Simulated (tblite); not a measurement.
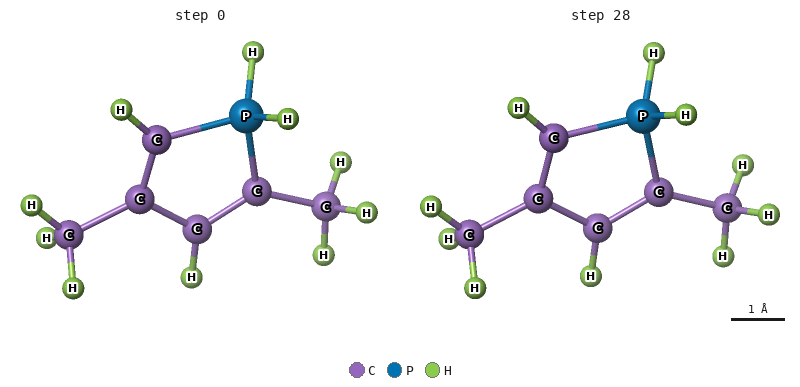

The structure of C$_{6}$H$_{10}$P (charge +1) before (left) and after (right) a relaxation, at one scale.

A ball-and-stick model, seen from a free direction.

These are results of tblite, GFN2-xTB geometry optimisation, gas phase, not measurements. 

Question: What changed between the two?

Answer: After 28 geometry steps the energy has fallen by 0.204 eV. The largest move after the best rigid fit is that of an H atom, 0.10 Å. By element the largest moves are H 0.10 Å, C 0.08 Å, P 0.06 Å. Some distances before and after: H–P 1.421 → 1.376 Å, C–P 1.779 → 1.812 Å, C–C 1.505 → 1.475 Å, C–C 1.330 → 1.357 Å. Bond angles that change, for instance: H–P–H 114.1° → 105.8°, P–C–C 111.6° → 106.4°, C–P–C 89.7° → 94.3°.

The GFN2-xTB geometry optimisation behind this (17 atoms in its input) took 0.28 s on one thread of Arm Neoverse N1, with a peak memory of 0.18 GiB. The host was shared with other jobs, which can slow a run.
